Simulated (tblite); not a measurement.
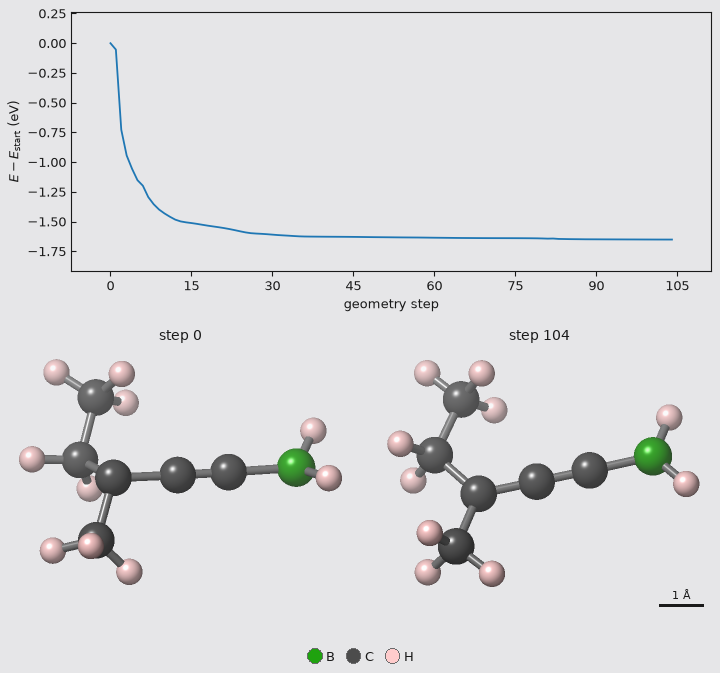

First and last geometry of a relaxation of C$_{6}$H$_{10}$B (multiplicity 2), with the history of the run. Style: ball-and-stick. Shown at a tilt.

Level of theory: tblite, GFN2-xTB geometry optimisation, gas phase. 

### What do the curves and the structures tell?

It converged. Over 104 geometry steps the energy falls by 1.651 eV. The atom that moves furthest after the best rigid fit is an H atom (0.85 Å). By element the largest moves are H 0.85 Å, C 0.61 Å, B 0.28 Å. Among the contacts that change: C–C 1.485 → 1.351 Å, B–C 1.565 → 1.479 Å, C–C 1.179 → 1.235 Å, C–H 1.130 → 1.087 Å. Among the angles between lasting bonds that change: C–C–C 109.3° → 121.0°, C–C–C 110.8° → 121.6°, C–C–C 107.8° → 117.4°. Among other motions, groups turn about C–C by about 45°. Cost: 0.46 s on 1 thread of Arm Neoverse V2, with other jobs on the host.

| step | E − E(0), eV |
| --- | --- |
| 0 | 0.0000 |
| 1 | -0.0536 |
| 2 | -0.7276 |
| 3 | -0.9440 |
| 4 | -1.0561 |
| 5 | -1.1516 |
| 6 | -1.1980 |
| 7 | -1.2937 |
| 8 | -1.3536 |
| 9 | -1.3985 |
| 10 | -1.4311 |
| 15 | -1.5120 |
| 20 | -1.5469 |
| 25 | -1.5904 |
| 30 | -1.6093 |
| 35 | -1.6238 |
| 40 | -1.6269 |
| 45 | -1.6284 |
| 50 | -1.6310 |
| 55 | -1.6331 |
| 59 | -1.6347 |
| 64 | -1.6372 |
| 69 | -1.6386 |
| 74 | -1.6391 |
| 79 | -1.6405 |
| 84 | -1.6463 |
| 89 | -1.6487 |
| 94 | -1.6496 |
| 99 | -1.6503 |
| 104 | -1.6508 |
